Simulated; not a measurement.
Run report: CaO, Wannier-function calculation

- system: CaO (Pm-3m, 2 atoms in the cell)
- method: maximally localised Wannier functions of r2SCAN bands, plane waves, PAW, no spin polarisation

The structure was built on a prototype by a generator. The geometry comes from this level: r2SCAN. It belongs to a series of runs on one base structure; here: anion s p.

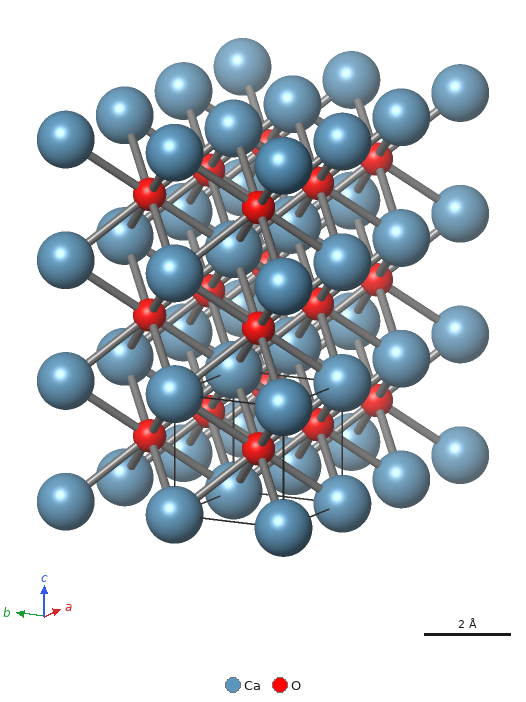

Figure 1. The input geometry (ball-and-stick view of the cell of the calculation, repeated 3 × 2 × 3, seen at an oblique angle). An atom can appear more than once, as a periodic image.

Input file
```yaml
crystal:
  lattice:
    - [2.9032089648, 0.0, 0.0]
    - [0.0, 2.9032089648, 0.0]
    - [0.0, 0.0, 2.9032089648]
  atoms:
    - { symbol: Ca, position: [0.0, 0.0, 0.0] }
    - { symbol: O, position: [0.5, 0.5, 0.5] }
kpoints:
  mp_grid: { grid: [8, 8, 8] }
  band_path:
    path:
      - [[0.0, 0.0, 0.0], [3.403069722662e-51, 0.5, -2.585426820373e-68], [0.5, 0.5, 6.080980748489e-35], [0.0, 0.0, 0.0], [0.5, 0.5, 0.5], [3.403069722662e-51, 0.5, -2.585426820373e-68]]
      - [[0.5, 0.5, 0.5], [0.5, 0.5, 6.080980748489e-35]]
    npoints: 10
hamiltonian:
  xc: r2scan
scf:
  occupations: { method: fixed }
  n_extra_bands: 6
output:
  forces: false
  stress: false
  eigenvalues: true
  wannier:
    kmesh: [6, 6, 6]
    projections: [{ species: O, l: s, shell: 2 }, { species: O, l: p, shell: 2 }]
    minimise: true
    write_hr: true
    conv_tol: 1.0e-08
    max_iter: 3000
  write_density: true
  write_potential: true
  elf: true
  volumetric_format: npy
```

File wannier.win
```
! dft wannier90 interface
! projections by site (counted from 0) and shell: 1 2S, 1 2P
! states of the run's bands (counted from 1): 5-8
! their least projectability: 0.8827
num_bands = 4
num_wann  = 4
num_iter  = 2000
conv_tol = 1e-8
conv_window = 5
guiding_centres = true
write_hr = true

begin unit_cell_cart
Ang
             2.9032089648                      0.0                      0.0
                      0.0             2.9032089648                      0.0
                      0.0                      0.0             2.9032089648
end unit_cell_cart

begin atoms_frac
Ca                       0.0                      0.0                      0.0
O                        0.5                      0.5                      0.5
end atoms_frac

mp_grid = 6 6 6
```

Run as:
```bash
dft run input.yaml --threads 4 --pin off --max-ram 3686MiB --backend cpu --events-out ev --progress --plain --runs-dir out
```

What the program printed
```
scf.n_extra_bands = 6 over 8 filled bands (N_el = 16.0): the run solves 14 bands
Engine: dft, aarch64-unknown-linux-gnu
Pseudopotentials: kind: paw
Pseudopotential: Ca, paw, valence charge 10, recommended cutoff 500 eV (meta_gga), Ca.paw
Pseudopotential: O, paw, valence charge 6, recommended cutoff 500 eV (meta_gga), O.paw
Functional definition: r2SCAN
  parameter k0 = 0.174
  parameter k1 = 0.065
  parameter a1 = 4.9479
  exchange = r2scan_x(k0 = k0, k1 = k1, a1 = a1)
  correlation = r2scan_c
Crystal: 2 atoms, lattice volume = 24.470 Å³
Basis set: ecut = 500 eV, 619 PW (Γ), exchange–correlation on 96×96×96 points (64 copies of the dense FFT grid, shifted against one another)
Bands: 14, of which v1, the nominal top of the filled ones, is band 8 counted from 1 (7 counted from 0)
Symmetry: 48 space group operations
Space group: Pm-3m (ITA 221), of the structure as read, at distance tolerance 2.9e-5 Å
k-points: 35 of 512
Non-local potential: Ca, projectors of the file, l = 0: 3, l = 1: 2, l = 2: 2
Non-local potential: O, projectors of the file, l = 0: 2, l = 1: 2, l = 2: 1
PAW form: soft (Blöchl's): semilocal exchange-correlation on the pseudo side does not see the compensation charge
PAW frozen core: Ca, regenerated for the run's functional (the file was generated under x = pbe(κ = 0.804, μ = 0.2195149727645171), c = pbe(β = 0.06672455060314922))
PAW frozen core: O, regenerated for the run's functional (the file was generated under x = pbe(κ = 0.804, μ = 0.2195149727645171), c = pbe(β = 0.06672455060314922))
PAW one-centre angular grid: Ca, 302 points (default); XC on 160 Gauss nodes
PAW one-centre angular grid: O, 302 points (default); XC on 160 Gauss nodes
Initial density: superposition of atomic densities (neutral atoms: chi_scale 0, normalization atom), corrected by the library's trained network
Initial wavefunctions: pseudopotential atomic-orbital guess
Functional: x = r2scan, c = r2scan; τ floored in thin density (d = 2e-4 eV/Å³)
SCF iter   1: F=—  HF=-2393.063070 eV  |F-HF|=—  |Δ(HF+E_count)|=         —  Δρ=1.49e-2  dr2=7.42e-2  dr2_τ=6.54e-2  ethr=1.77e-3  ⟨swp⟩=5.4  Hψ=2754  notcnv=0  defer=84
preconditioner: auto → none  [insulator: Δε(μ)=3.685 eV  Ē_g=20.399 eV  n_scr=6 (ndim 8)  ℏωp=28.1 eV  f_vac=0.000  ε∞_Penn≈2.9]
SCF iter   2: F=—  HF=-2393.147092 eV  |F-HF|=—  |Δ(HF+E_count)|=   8.40e-2  Δρ=1.29e-2  dr2=2.42e-2  dr2_τ=6.02e-3  ethr=4.64e-4  ⟨swp⟩=2.2  Hψ=1010  notcnv=0  defer=131
SCF iter   3: F=—  HF=-2393.141539 eV  |F-HF|=—  |Δ(HF+E_count)|=   5.55e-3  Δρ=2.80e-3  dr2=1.45e-3  dr2_τ=1.09e-4  ethr=1.51e-4  ⟨swp⟩=2.0  Hψ=656  notcnv=0  defer=137
SCF iter   4: F=—  HF=-2393.141175 eV  |F-HF|=—  |Δ(HF+E_count)|=   3.64e-4  Δρ=9.33e-4  dr2=8.50e-5  dr2_τ=1.98e-5  ethr=9.09e-6  ⟨swp⟩=2.9  Hψ=727  notcnv=0  defer=137
SCF iter   5: F=—  HF=-2393.141167 eV  |F-HF|=—  |Δ(HF+E_count)|=   8.59e-6  Δρ=1.15e-4  dr2=1.83e-6  dr2_τ=2.67e-7  ethr=5.31e-7  ⟨swp⟩=2.1  Hψ=609  notcnv=0  defer=73
SCF iter   6: F=-2393.141167 eV  HF=-2393.141167 eV  |F-HF|=1.03e-8  |Δ(HF+E_count)|=   3.78e-7  Δρ=1.45e-5  dr2=2.63e-8  dr2_τ=4.75e-9  ethr=6.25e-10  ⟨swp⟩=6.0  Hψ=2782  notcnv=0
SCF 1 converged in 6 iterations: F = -2393.141167 eV  dr2 = 2.63e-8
  greatest PAW one-centre occupation: 0.995 electrons in one spin orbital (limit 2), on the Ca atom at site 0 (counted from 0), in its partial waves of l = 0
```

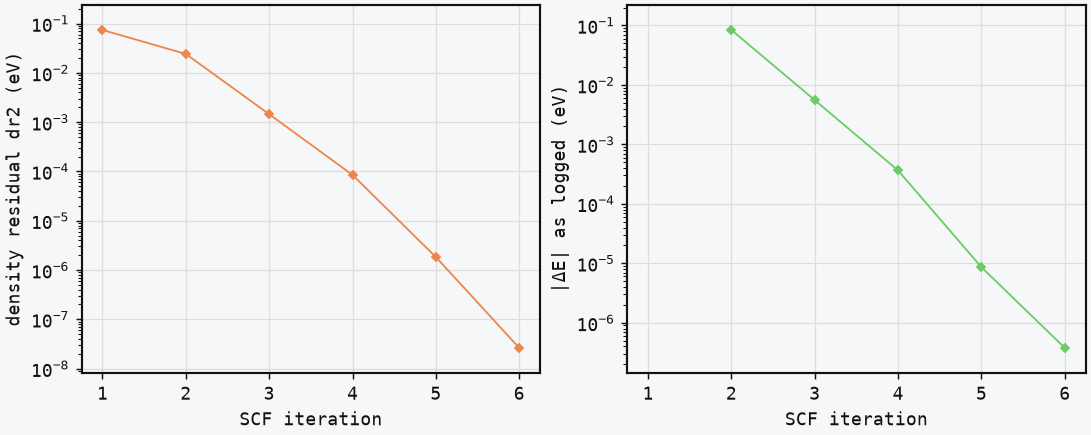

Figure 2. Convergence of the self-consistent field: density residual dr2 and size of the energy change against the SCF iteration. The residual falls at every step.

```
NSCF: frozen V_eff on 62 k-points
NSCF: frozen V_eff on 23 k-points
the Wannier pass solved 23 of the 216 points of its mesh, and has the states at the others by symmetry: states obtained by the crystal's operations at points that were solved too leave a residual of 2.21e-13 eV (read by the count's bands and the next), within 4.76e-6 eV
SCF converged after 6 iterations
Free energy (F): -2393.141167 eV
Harris-Foulkes:  -2393.141167 eV  (|F-HF|=1.03e-8)
Internal energy: -2393.141167 eV  (E = F + TS)
E sigma→0 (E₀):  -2393.141167 eV
Fermi energy:    9.963996 eV
--- Per-component energies (eV) ---
  E_band       = -90.553241
  E_kinetic    = 457.541368
  E_local      = -781.968633  (includes V_loc(G=0)·N_el)
  E_nonlocal   = 110.401879
  E_hartree    = 252.999860
  E_xc         = -212.715763
  E_vxc        = -303.192596  (∫ρ·V_xc dr)
  E_paw        = -1023.550957  (= ΣΔE_a)
  E_vpaw       = -97.908525  (= ΣTr[D̂ρ^β])
  E_aug_tail   = 0.001024  (compensation charges beyond the density's cutoff)
  E_vtau       = 18.570937  (kinetic-family band-sum trace: ∫τ·v_τ [+ j·A + Jᵃ·Aᵃ] dr)
  E_ewald      = -1195.597339
  E_core_change = -0.252606  (= ΣΔE_core)
  E_smearing   = -0.000000  (= −TS)
  E_closure    = 0.000000  (closes the sum)
  Σ components = -2393.141167   (vs F -2393.141167, Δ=0.00e0)
--- Band table (eV; the first three rows and the last of 35) ---
  k-point 0: bands = ["-30.8509", "-10.4260", "-10.4260", "-10.4260", "-7.4434", "9.6580", "9.6580", "9.6580", "13.2399", "13.2399", "16.0679", "19.0329", "19.0329", "19.0329"]
  k-point 1: bands = ["-30.8270", "-10.7081", "-10.4078", "-10.4078", "-7.2176", "8.9326", "9.5897", "9.5897", "13.3659", "13.9259", "16.7111", "18.9692", "18.9692", "19.0756"]
  k-point 2: bands = ["-30.7687", "-11.2844", "-10.3634", "-10.3634", "-6.7592", "7.6193", "9.4206", "9.4206", "13.6936", "15.4753", "18.1335", "18.8523", "18.8523", "19.1810"]
  k-point 34: bands = ["-30.3957", "-11.1490", "-11.1490", "-11.1490", "-6.2423", "6.5154", "6.5154", "6.5154", "18.5836", "18.5836", "18.5836", "20.5488", "20.5488", "23.5650"]
Wannier search: line search 1 of at most 3000: gauge-dependent spread (as the search counts it) 0.9793771 Å², largest recent change 8.5e-3 Å² and fall left 3.8e-6 Å² against conv_tol 1.0e-8 Å², 0 stops escaped
WARN: [file] 216 periodic images of 216 elements of H(R) lie 4.88e-4 to 1.95e-3 Å beyond their element's nearest image, near the 9.77e-4 Å window within which an element is shared among its images; whether they share it moves the interpolated H(k) by 1.3e-3 eV (Frobenius norm, root mean square over the Brillouin zone); at the model's own mesh points H(k) does not change
```

File rho_z.tsv
```
# z_ang	rho[e/angstrom^3]
# format = dft-planar-average/11
# lattice	2.903208965	0.000000000	0.000000000
# lattice	0.000000000	2.903208965	0.000000000
# lattice	0.000000000	0.000000000	2.903208965
# sites	2
# site	20	0.000000000	0.000000000	0.000000000
# site	8	1.451604482	1.451604482	1.451604482
0.000000	9.880389e-1
0.120967	9.547428e-1
0.241934	8.596183e-1
0.362901	7.206915e-1
0.483868	5.705123e-1
0.604835	4.475546e-1
0.725802	3.808584e-1
0.846769	3.838636e-1
0.967736	4.582713e-1
1.088703	5.860680e-1
1.209670	7.257181e-1
1.330637	8.302424e-1
1.451604	8.683303e-1
1.572572	8.302424e-1
1.693539	7.257181e-1
1.814506	5.860680e-1
1.935473	4.582713e-1
2.056440	3.838636e-1
2.177407	3.808584e-1
2.298374	4.475546e-1
2.419341	5.705123e-1
2.540308	7.206915e-1
2.661275	8.596183e-1
2.782242	9.547428e-1
```

File v_z.tsv
```
# z_ang	v_es[eV]	v_tot[eV]
# format = dft-planar-average/11
# xc	r2scan
# density_cutoff_ev	2000
# datasets	Ca=:simpson_from_first_knot:soft:shift=0	O=:simpson_from_first_knot:soft:shift=0
# lattice	2.903208965	0.000000000	0.000000000
# lattice	0.000000000	2.903208965	0.000000000
# lattice	0.000000000	0.000000000	2.903208965
# sites	2
# site	20	0.000000000	0.000000000	0.000000000
# site	8	1.451604482	1.451604482	1.451604482
0.000000	-3.355698e0	-1.608741e1
0.120967	-2.882512e0	-1.558128e1
0.241934	-1.525502e0	-1.389262e1
0.362901	5.261089e-1	-1.136702e1
0.483868	2.969214e0	-8.572897e0
0.604835	5.450555e0	-5.754938e0
0.725802	7.544613e0	-3.458252e0
0.846769	8.475825e0	-2.459345e0
0.967736	8.350111e0	-2.747427e0
1.088703	7.803410e0	-3.807110e0
1.209670	7.121182e0	-5.012246e0
1.330637	6.564059e0	-5.776283e0
1.451604	6.349435e0	-5.999581e0
1.572572	6.564059e0	-5.776283e0
1.693539	7.121182e0	-5.012246e0
1.814506	7.803410e0	-3.807110e0
1.935473	8.350111e0	-2.747427e0
2.056440	8.475825e0	-2.459345e0
2.177407	7.544613e0	-3.458252e0
2.298374	5.450555e0	-5.754938e0
2.419341	2.969214e0	-8.572897e0
2.540308	5.261089e-1	-1.136702e1
2.661275	-1.525502e0	-1.389262e1
2.782242	-2.882512e0	-1.558128e1
```

File wannier.spreads.toml
```
omega_i_ang2 = 3.4333259789981554
omega_d_ang2 = 0.000531528685512704
omega_od_ang2 = 0.501631086282261
omega_total_ang2 = 3.935488593965929
least_projectability = 0.8826666126049799
b_vectors_match_mmn = true
n_iter = 58
converged = true
rejected_fitted_steps = 0

[[wannier]]
r = [1.2429358137117987, 1.2440358356906152, 1.2434246862835652]
spread = 0.9817431879412162

[[wannier]]
r = [1.384479044834939, 1.38424862699885, 1.7968608413121077]
spread = 0.9845753426818629

[[wannier]]
r = [1.7967037420717793, 1.3838139634931337, 1.3841181237540672]
spread = 0.9845765396937622

[[wannier]]
r = [1.3849935765239045, 1.7970349173873545, 1.3847176565057069]
spread = 0.9845935236493002

[[curvature_check]]
after_line_search = 7
omega_tilde_before_ang2 = 0.9793692493013173
krylov_steps = 31
lowest_ritz_value_ang2 = -1.2835341601141677
residual_ang2 = 3.6461653005102187e-10
settled = true
first_negative_step = 2
curvature_along_ang2 = -1.283534160110004
angle_rad = 1.0502087974350716
omega_tilde_after_ang2 = 0.5482325815679997
outcome = "escaped"

[[curvature_check]]
after_line_search = 58
omega_tilde_before_ang2 = 0.5021626149677737
krylov_steps = 25
lowest_ritz_value_ang2 = 0.0031557445073982864
residual_ang2 = 3.1280745169228963e-11
settled = true
outcome = "no-negative-curvature"
```

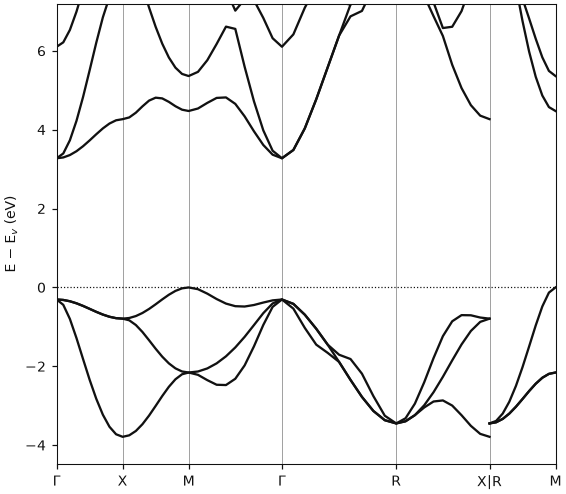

Figure 3. Band structure along Γ–X–M–Γ–R–X|R–M, with energies from the valence-band top. There is a gap of 3.28 eV on this path, indirect, from M to Γ.

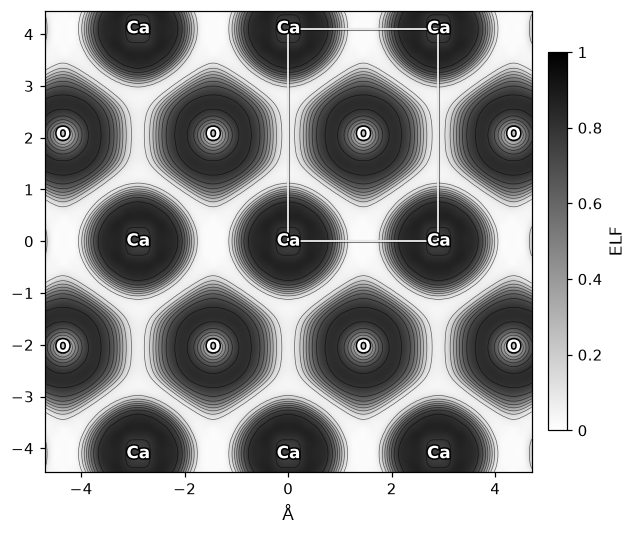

Figure 4. ELF on the (011) plane of the conventional cell. Atoms in the plane: Ca and O. Ca–O (2.51 Å): the ELF is about 0.10 at the midpoint, which marks a largely ionic contact. The strong features right at Ca lie inside the PAW spheres (semicore, d or f shells) and say nothing about bonding. The fields are those of the smooth PAW valence density.

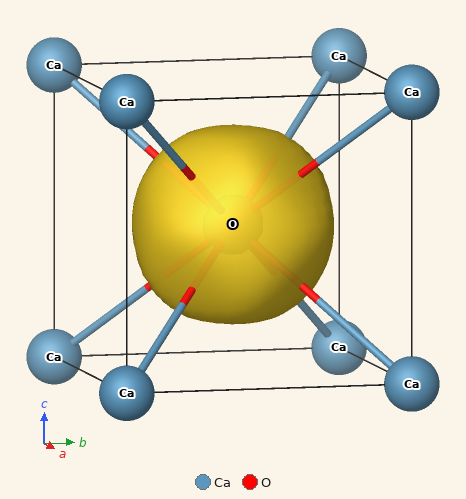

Figure 5. Isosurface of the electron localisation function at 0.6 (yellow), seen slightly off an axis. Core shells and regions of very low density are left out. Sticks mark near contacts. The outline is the cell set on symmetry axes. Values along the shortest contacts: Ca–O (2.51 Å): the ELF is about 0.10 at the midpoint (a largely ionic contact).

Results in brief

| quantity | value |
| --- | --- |
| outcome | converged |
| space group (tolerance 0.01 Å) | Pm-3m (221) |
| electrons treated | 16 |
| free energy | −2393.1412 eV |
| total spread of the Wannier functions | 3.935 Å² |
| Fermi energy | 9.964 eV |
| gap on the k-point mesh | 3.28 eV |
| hardware | 4 threads of Arm Neoverse V2, 24 GiB of memory available, shared host |
| wall time | 1.1 s (CPU time 3.7 s) |
| peak memory | 0.31 GiB |
